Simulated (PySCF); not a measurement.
# C₄H₇Ga: NMR shifts at several levels of theory, part 2 of 2

PySCF 2.14.0. Atoms count from 0. Earlier steps stand in the parts before.

### Step 8. NMR shieldings: OPBE/pcSseg-1

The job: settings as JSON, then the geometry in Å.

```
{"job": {"kind": "nmr", "xc": "OPBE", "basis": "pcSseg-1", "pop": false}, "charge": 0, "multiplicity": 1}
C     -1.566615     0.719057    -0.563400
C     -0.831683    -0.482800    -0.015956
C     -0.228934    -0.497092     1.335550
C      0.647979    -0.424810     0.360664
Ga     2.489810    -0.223777    -0.188065
H     -1.160772     1.653397    -0.145044
H     -1.477875     0.772587    -1.661076
H     -2.641838     0.678579    -0.321488
H     -1.203273    -1.438724    -0.421720
H     -0.415864    -0.490091     2.408664
H      2.807486     0.245220    -1.649673
H      3.621198    -0.538312     0.852277
```

Method: GIAO OPBE/pcSseg-1 NMR shielding, non-relativistic, gas phase.

Output:

```text
coarse grid: 45440 points
cycle   1  E = -2081.5187124546  dE = -1.272e-01  |g| = 1.065e+00  |ddm| = 3.281e+00
cycle   2  E = -2081.1770576028  dE =  3.417e-01  |g| = 1.653e+00  |ddm| = 1.908e+00
cycle   3  E = -2081.6271125634  dE = -4.501e-01  |g| = 2.656e-01  |ddm| = 1.591e+00
cycle   4  E = -2081.6415762195  dE = -1.446e-02  |g| = 1.883e-01  |ddm| = 4.395e-01
cycle   5  E = -2081.6494332670  dE = -7.857e-03  |g| = 7.103e-02  |ddm| = 1.840e-01
cycle   6  E = -2081.6507117468  dE = -1.278e-03  |g| = 1.665e-02  |ddm| = 8.029e-02
cycle   7  E = -2081.6507812047  dE = -6.946e-05  |g| = 1.909e-03  |ddm| = 1.965e-02
cycle   8  E = -2081.6507816795  dE = -4.748e-07  |g| = 1.425e-03  |ddm| = 3.291e-03
final grid: 95728 points
cycle   9  E = -2081.6508152354  dE =  1.141e-06  |g| = 2.577e-03  |ddm| = 4.217e-03
cycle  10  E = -2081.6508111878  dE =  4.048e-06  |g| = 4.757e-03  |ddm| = 7.745e-03
cycle  11  E = -2081.6508168728  dE = -5.685e-06  |g| = 4.080e-04  |ddm| = 4.999e-03
cycle  12  E = -2081.6508169177  dE = -4.487e-08  |g| = 5.037e-05  |ddm| = 3.558e-04
cycle  13  E = -2081.6508169184  dE = -7.212e-10  |g| = 7.029e-06  |ddm| = 5.773e-05
converged SCF energy = -2081.6508169184

GIAO shielding tensors (ppm)
atom      isotropic    diamagn.    paramagn.     s11        s22        s33       span
  0 C      159.903     246.840     -86.938    136.768    154.611    188.328     51.560
  1 C      165.564     246.100     -80.536    118.897    140.744    237.052    118.155
  2 C       38.663     256.241    -217.578   -103.705     51.736    167.957    271.662
  3 C       51.825     256.540    -204.715    -80.810     48.197    188.087    268.897
  4 Ga    1205.559    2638.270   -1432.711    997.692   1225.041   1393.944    396.252
  5 H       31.285      29.703       1.582     28.499     29.131     36.226      7.727
  6 H       29.432      29.222       0.210     25.633     27.905     34.757      9.125
  7 H       29.576      28.208       1.368     25.688     27.518     35.521      9.833
  8 H       29.510      30.347      -0.837     23.151     27.496     37.882     14.731
  9 H       22.747      32.654      -9.908     18.298     24.494     25.448      7.150
 10 H       25.317      27.419      -2.102     20.340     20.998     34.613     14.273
 11 H       25.232      27.065      -1.832     20.451     21.198     34.048     13.597
```

Wall time 18 s (1 thread of Arm Neoverse V1, shared host); peak memory 0.92 GiB.

This run: δ C2 146.5, C3 133.3, C0 25.2, C1 19.6, H9 8.48, H10 5.95 ppm (means over like atoms).

### Step 9. Nuclear shieldings: KT2/pcSseg-1

Settings changed since step 8:

```diff
@@ -1,2 +1,2 @@
-{"job": {"kind": "nmr", "xc": "OPBE", "basis": "pcSseg-1", "pop": false}, "charge": 0, "multiplicity": 1}
+{"job": {"kind": "nmr", "xc": "KT2", "basis": "pcSseg-1", "pop": false}, "charge": 0, "multiplicity": 1}
 C     -1.566615     0.719057    -0.563400
```

With the program's defaults for keys left out, this is: GIAO KT2/pcSseg-1 NMR shielding, non-relativistic, gas phase.

Output:

```text
coarse grid: 45440 points
cycle   1  E = -2092.0095155784  dE = -8.165e-02  |g| = 8.326e-01  |ddm| = 3.189e+00
cycle   2  E = -2091.6501426454  dE =  3.594e-01  |g| = 1.458e+00  |ddm| = 1.734e+00
cycle   3  E = -2092.0896200143  dE = -4.395e-01  |g| = 2.635e-01  |ddm| = 1.539e+00
cycle   4  E = -2092.1071723116  dE = -1.755e-02  |g| = 1.676e-01  |ddm| = 4.443e-01
cycle   5  E = -2092.1134296459  dE = -6.257e-03  |g| = 6.611e-02  |ddm| = 1.737e-01
cycle   6  E = -2092.1145160705  dE = -1.086e-03  |g| = 1.638e-02  |ddm| = 7.261e-02
cycle   7  E = -2092.1145933655  dE = -7.730e-05  |g| = 1.043e-03  |ddm| = 2.229e-02
cycle   8  E = -2092.1145935953  dE = -2.298e-07  |g| = 5.766e-04  |ddm| = 2.250e-03
final grid: 95728 points
cycle   9  E = -2092.1145969541  dE =  1.853e-07  |g| = 1.057e-03  |ddm| = 2.083e-03
cycle  10  E = -2092.1145959973  dE =  9.568e-07  |g| = 2.197e-03  |ddm| = 3.171e-03
cycle  11  E = -2092.1145971923  dE = -1.195e-06  |g| = 4.112e-04  |ddm| = 2.156e-03
cycle  12  E = -2092.1145972384  dE = -4.613e-08  |g| = 3.861e-05  |ddm| = 3.805e-04
cycle  13  E = -2092.1145972389  dE = -5.011e-10  |g| = 9.436e-06  |ddm| = 5.573e-05
converged SCF energy = -2092.1145972389

GIAO shielding tensors (ppm)
atom      isotropic    diamagn.    paramagn.     s11        s22        s33       span
  0 C      156.053     247.505     -91.452    129.321    151.066    187.773     58.451
  1 C      163.952     247.766     -83.814    115.557    137.425    238.874    123.317
  2 C       37.570     257.191    -219.621    -98.794     42.985    168.519    267.313
  3 C       48.112     255.362    -207.250    -82.390     39.179    187.547    269.937
  4 Ga    1191.852    2641.705   -1449.853    943.367   1195.269   1436.921    493.554
  5 H       31.287      30.016       1.271     28.682     29.200     35.980      7.299
  6 H       29.292      29.318      -0.026     25.548     27.765     34.565      9.017
  7 H       29.454      28.072       1.383     25.576     27.436     35.351      9.775
  8 H       29.428      30.223      -0.796     22.982     27.585     37.716     14.733
  9 H       22.653      32.423      -9.770     18.736     23.968     25.256      6.520
 10 H       24.945      27.514      -2.568     20.014     20.789     34.033     14.019
 11 H       24.866      27.112      -2.246     20.237     20.976     33.384     13.148
```

Wall time 18 s (1 thread of Arm Neoverse V1, shared host); peak memory 0.92 GiB.

In short: δ C2 145.7, C3 135.1, C0 27.2, C1 19.3, H9 8.53, H10 6.27 ppm (means over like atoms).

### Step 10. Shielding tensors: KT3/pcSseg-1

Settings changed since step 9:

```diff
@@ -1,2 +1,2 @@
-{"job": {"kind": "nmr", "xc": "KT2", "basis": "pcSseg-1", "pop": false}, "charge": 0, "multiplicity": 1}
+{"job": {"kind": "nmr", "xc": "KT3", "basis": "pcSseg-1", "pop": false}, "charge": 0, "multiplicity": 1}
 C     -1.566615     0.719057    -0.563400
```

Method: GIAO KT3/pcSseg-1 NMR shielding, non-relativistic, gas phase.

Output:

```text
coarse grid: 45440 points
cycle   1  E = -2091.2733394375  dE = -1.036e-01  |g| = 7.897e-01  |ddm| = 3.209e+00
cycle   2  E = -2090.9445165159  dE =  3.288e-01  |g| = 1.371e+00  |ddm| = 1.802e+00
cycle   3  E = -2091.3579825788  dE = -4.135e-01  |g| = 2.362e-01  |ddm| = 1.521e+00
cycle   4  E = -2091.3702324053  dE = -1.225e-02  |g| = 1.690e-01  |ddm| = 4.045e-01
cycle   5  E = -2091.3768937490  dE = -6.661e-03  |g| = 5.850e-02  |ddm| = 1.673e-01
cycle   6  E = -2091.3777532687  dE = -8.595e-04  |g| = 1.457e-02  |ddm| = 6.657e-02
cycle   7  E = -2091.3778110195  dE = -5.775e-05  |g| = 9.495e-04  |ddm| = 1.856e-02
cycle   8  E = -2091.3778112487  dE = -2.292e-07  |g| = 4.563e-04  |ddm| = 1.975e-03
final grid: 95728 points
cycle   9  E = -2091.3778153496  dE =  1.093e-07  |g| = 8.398e-04  |ddm| = 2.055e-03
cycle  10  E = -2091.3778145783  dE =  7.713e-07  |g| = 1.910e-03  |ddm| = 2.570e-03
cycle  11  E = -2091.3778155020  dE = -9.238e-07  |g| = 3.435e-04  |ddm| = 1.795e-03
cycle  12  E = -2091.3778155328  dE = -3.073e-08  |g| = 3.770e-05  |ddm| = 3.241e-04
cycle  13  E = -2091.3778155332  dE = -4.620e-10  |g| = 7.507e-06  |ddm| = 5.724e-05
converged SCF energy = -2091.3778155332

GIAO shielding tensors (ppm)
atom      isotropic    diamagn.    paramagn.     s11        s22        s33       span
  0 C      155.515     246.485     -90.970    130.427    150.336    185.781     55.354
  1 C      162.935     247.006     -84.071    115.649    136.514    236.642    120.992
  2 C       39.761     256.327    -216.566    -97.884     50.238    166.930    264.813
  3 C       51.008     255.599    -204.590    -78.320     43.656    187.689    266.008
  4 Ga    1243.163    2641.475   -1398.313   1031.327   1259.777   1438.383    407.056
  5 H       31.416      30.132       1.284     28.829     29.360     36.059      7.230
  6 H       29.481      29.413       0.069     25.812     28.009     34.624      8.812
  7 H       29.629      28.144       1.485     25.855     27.656     35.376      9.521
  8 H       29.615      30.458      -0.843     23.232     27.804     37.809     14.578
  9 H       22.908      32.823      -9.915     18.841     24.335     25.547      6.706
 10 H       25.495      27.881      -2.386     20.581     21.210     34.694     14.113
 11 H       25.427      27.478      -2.050     20.746     21.412     34.125     13.379
```

Wall time 18 s (1 thread of Arm Neoverse V1, shared host); peak memory 0.92 GiB.

Key values: δ C2 142.5, C3 131.3, C0 26.8, C1 19.4, H9 8.41, H10 5.86 ppm (means over like atoms).

### Step 11. Nuclear shieldings: B97-D/pcSseg-1

Settings changed since step 10:

```diff
@@ -1,2 +1,2 @@
-{"job": {"kind": "nmr", "xc": "KT3", "basis": "pcSseg-1", "pop": false}, "charge": 0, "multiplicity": 1}
+{"job": {"kind": "nmr", "xc": "B97-D", "basis": "pcSseg-1", "pop": false}, "charge": 0, "multiplicity": 1}
 C     -1.566615     0.719057    -0.563400
```

Method: GIAO B97-D/pcSseg-1 NMR shielding, non-relativistic, gas phase.

Output:

```text
coarse grid: 45440 points
cycle   1  E = -2081.8791382498  dE = -1.087e-01  |g| = 1.009e+00  |ddm| = 3.240e+00
cycle   2  E = -2081.4596783916  dE =  4.195e-01  |g| = 1.677e+00  |ddm| = 1.886e+00
cycle   3  E = -2081.9748123578  dE = -5.151e-01  |g| = 3.034e-01  |ddm| = 1.680e+00
cycle   4  E = -2081.9973549440  dE = -2.254e-02  |g| = 1.942e-01  |ddm| = 4.894e-01
cycle   5  E = -2082.0051848489  dE = -7.830e-03  |g| = 8.335e-02  |ddm| = 1.967e-01
cycle   6  E = -2082.0069171152  dE = -1.732e-03  |g| = 1.973e-02  |ddm| = 8.997e-02
cycle   7  E = -2082.0070225322  dE = -1.054e-04  |g| = 1.471e-03  |ddm| = 2.485e-02
cycle   8  E = -2082.0070229122  dE = -3.800e-07  |g| = 9.101e-04  |ddm| = 2.205e-03
final grid: 95728 points
cycle   9  E = -2082.0070526592  dE =  2.554e-07  |g| = 1.440e-03  |ddm| = 2.341e-03
cycle  10  E = -2082.0070514570  dE =  1.202e-06  |g| = 2.706e-03  |ddm| = 3.578e-03
cycle  11  E = -2082.0070530334  dE = -1.576e-06  |g| = 5.935e-04  |ddm| = 2.511e-03
cycle  12  E = -2082.0070531283  dE = -9.493e-08  |g| = 6.090e-05  |ddm| = 4.991e-04
cycle  13  E = -2082.0070531294  dE = -1.060e-09  |g| = 1.546e-05  |ddm| = 7.607e-05
cycle  14  E = -2082.0070531294  dE = -5.639e-11  |g| = 1.771e-06  |ddm| = 1.665e-05
converged SCF energy = -2082.0070531294

GIAO shielding tensors (ppm)
atom      isotropic    diamagn.    paramagn.     s11        s22        s33       span
  0 C      152.099     246.117     -94.017    126.713    147.180    182.405     55.692
  1 C      160.036     247.306     -87.269    111.345    133.839    234.925    123.580
  2 C       31.000     257.050    -226.050   -112.623     41.138    164.485    277.108
  3 C       41.141     255.222    -214.080    -94.441     34.149    183.716    278.157
  4 Ga    1159.307    2639.531   -1480.223    925.041   1158.819   1394.061    469.021
  5 H       31.448      30.159       1.290     28.879     29.409     36.056      7.177
  6 H       29.533      29.405       0.129     25.886     28.102     34.612      8.726
  7 H       29.691      28.148       1.543     25.943     27.758     35.372      9.428
  8 H       29.675      30.316      -0.641     23.458     27.817     37.749     14.291
  9 H       22.939      32.408      -9.470     18.661     24.522     25.632      6.971
 10 H       25.237      27.846      -2.609     20.287     21.046     34.379     14.092
 11 H       25.159      27.470      -2.311     20.481     21.227     33.771     13.290
```

It took 19 s on 1 thread of Arm Neoverse V1, shared host; peak memory 0.92 GiB.

In short: δ C2 148.2, C3 138.0, C0 27.1, C1 19.1, H9 8.47, H10 6.21 ppm (means over like atoms).

### Step 12. Nuclear shieldings: B3LYP/pcSseg-1

Settings changed since step 11:

```diff
@@ -1,2 +1,2 @@
-{"job": {"kind": "nmr", "xc": "B97-D", "basis": "pcSseg-1", "pop": false}, "charge": 0, "multiplicity": 1}
+{"job": {"kind": "nmr", "xc": "B3LYP", "basis": "pcSseg-1", "pop": false}, "charge": 0, "multiplicity": 1}
 C     -1.566615     0.719057    -0.563400
```

With the program's defaults for keys left out, this is: GIAO B3LYP/pcSseg-1 NMR shielding, non-relativistic, gas phase.

Output:

```text
coarse grid: 45440 points
cycle   1  E = -2081.1090717257  dE = -2.037e-02  |g| = 1.099e+00  |ddm| = 3.209e+00
cycle   2  E = -2080.9855369852  dE =  1.235e-01  |g| = 1.393e+00  |ddm| = 1.433e+00
cycle   3  E = -2081.2241575931  dE = -2.386e-01  |g| = 1.185e-01  |ddm| = 1.009e+00
cycle   4  E = -2081.2267715202  dE = -2.614e-03  |g| = 6.796e-02  |ddm| = 1.862e-01
cycle   5  E = -2081.2278237814  dE = -1.052e-03  |g| = 2.070e-02  |ddm| = 6.139e-02
cycle   6  E = -2081.2279226629  dE = -9.888e-05  |g| = 6.037e-03  |ddm| = 2.039e-02
cycle   7  E = -2081.2279315186  dE = -8.856e-06  |g| = 5.372e-04  |ddm| = 5.860e-03
final grid: 95728 points
cycle   8  E = -2081.2279445481  dE =  8.331e-08  |g| = 8.406e-04  |ddm| = 1.649e-03
cycle   9  E = -2081.2279440512  dE =  4.969e-07  |g| = 1.661e-03  |ddm| = 1.992e-03
cycle  10  E = -2081.2279447162  dE = -6.649e-07  |g| = 1.611e-04  |ddm| = 1.309e-03
cycle  11  E = -2081.2279447222  dE = -6.052e-09  |g| = 2.782e-05  |ddm| = 1.554e-04
cycle  12  E = -2081.2279447224  dE = -1.846e-10  |g| = 2.865e-06  |ddm| = 3.251e-05
converged SCF energy = -2081.2279447224

GIAO shielding tensors (ppm)
atom      isotropic    diamagn.    paramagn.     s11        s22        s33       span
  0 C      151.934     245.716     -93.782    124.959    147.894    182.950     57.992
  1 C      162.338     246.588     -84.250    112.081    134.884    240.049    127.968
  2 C       22.607     257.617    -235.010   -137.459     39.100    166.180    303.639
  3 C       34.107     255.833    -221.726   -114.833     29.026    188.128    302.961
  4 Ga    1183.392    2637.073   -1453.681    951.664   1182.596   1415.918    464.254
  5 H       31.461      30.064       1.397     28.804     29.370     36.210      7.406
  6 H       29.526      29.383       0.143     25.797     28.056     34.725      8.928
  7 H       29.680      28.201       1.479     25.852     27.705     35.483      9.632
  8 H       29.710      30.332      -0.622     23.382     27.720     38.027     14.645
  9 H       22.725      32.197      -9.472     18.044     24.802     25.330      7.286
 10 H       25.334      27.756      -2.421     20.427     21.007     34.569     14.142
 11 H       25.266      27.382      -2.115     20.559     21.213     34.027     13.467
```

Run time: 12 s. Hardware: 1 thread of Arm Neoverse V1, shared host; peak memory 0.81 GiB.

Key values: δ C2 156.6, C3 145.1, C0 27.3, C1 16.9, H9 8.66, H10 6.08 ppm (means over like atoms).

### Step 13. Comparing the runs: NMR shifts

Shifts (ppm) of some atoms, chosen among heavy atoms and hydrogens apart, means over like atoms, with basis size and wall time:

| run | C2 | C3 | C0 | C1 | H9 | H10 | Ga4 | functions | time |
| --- | --- | --- | --- | --- | --- | --- | --- | --- | --- |
| HF/pcSseg-1 | 164.6 | 139.6 | 27.1 | 7.1 | 9.46 | 5.25 | 369 | 144 | 6.6 s |
| LDA/pcSseg-1 | 160.1 | 152.8 | 25.9 | 20.0 | 8.60 | 6.82 | 632 | 144 | 16 s |
| PBE/pcSseg-1 | 153.6 | 143.8 | 26.6 | 19.7 | 8.53 | 6.36 | 541 | 144 | 19 s |
| BLYP/pcSseg-1 | 153.7 | 146.3 | 27.6 | 19.9 | 8.46 | 6.35 | 542 | 144 | 19 s |
| BP86/pcSseg-1 | 153.6 | 143.7 | 26.9 | 19.7 | 8.54 | 6.42 | 547 | 144 | 19 s |
| OPBE/pcSseg-1 | 146.5 | 133.3 | 25.2 | 19.6 | 8.48 | 5.95 | 460 | 144 | 18 s |
| KT2/pcSseg-1 | 145.7 | 135.1 | 27.2 | 19.3 | 8.53 | 6.27 | 522 | 144 | 18 s |
| KT3/pcSseg-1 | 142.5 | 131.3 | 26.8 | 19.4 | 8.41 | 5.86 | 459 | 144 | 18 s |
| B97-D/pcSseg-1 | 148.2 | 138.0 | 27.1 | 19.1 | 8.47 | 6.21 | 512 | 144 | 19 s |
| B3LYP/pcSseg-1 | 156.6 | 145.1 | 27.3 | 16.9 | 8.66 | 6.08 | 508 | 144 | 12 s |

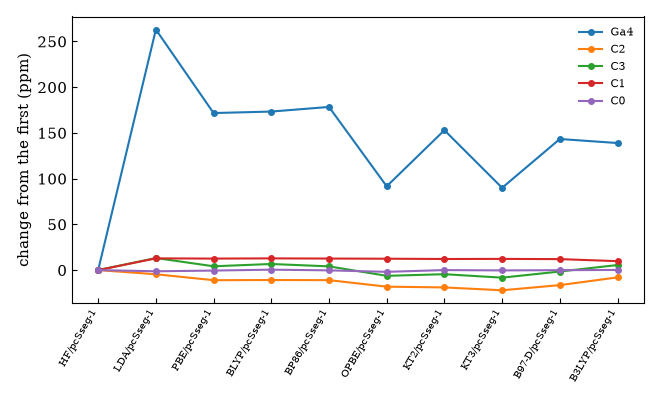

How five of the tabulated atoms move from run to run.

### Step 14. Summary of results

What follows sums up all 2 parts.

| quantity | value |
| --- | --- |
| point group | C1 |
| rotational constants (main isotopes) | 8.70, 1.48, 1.32 GHz |
| 13C shifts against TMS (HF/pcSseg-1) | 164.6, 139.6, 27.1, 7.1 ppm |
| 1H shifts against TMS (HF/pcSseg-1, means over atoms taken as alike) | 9.46, 5.25, 1.52, 1.18 ppm |
| 71Ga shifts against GaH4- (HF/pcSseg-1) | 369 ppm |
| range of the shift of Ga4 | 369 to 632 ppm |

**Reading.** Single values in the summary come from the first sound run of each kind (HF/pcSseg-1), which need not be the best level. The start of the PBE0/def2-SVP relaxation was shaken at random by about 0.01 Å, so part of the energy gained, and of the first lengths quoted, undoes that. Relaxing lowered the energy by 0.149 eV in 19 steps; the close pair that moved most is C1–C3, from 1.569 to 1.528 Å. No frequency check was run at this level, so the end point may be a saddle. At HF/pcSseg-1: Shielding is most anisotropic at C2 (span 362 ppm, paramagnetic term -234 ppm). In ppm, Ga4 moves most: its shift spreads over 263 ppm, from 369 (HF/pcSseg-1) to 632 (LDA/pcSseg-1). Spin-orbit coupling is left out, which matters for shieldings and couplings at and beside the heavy atoms.
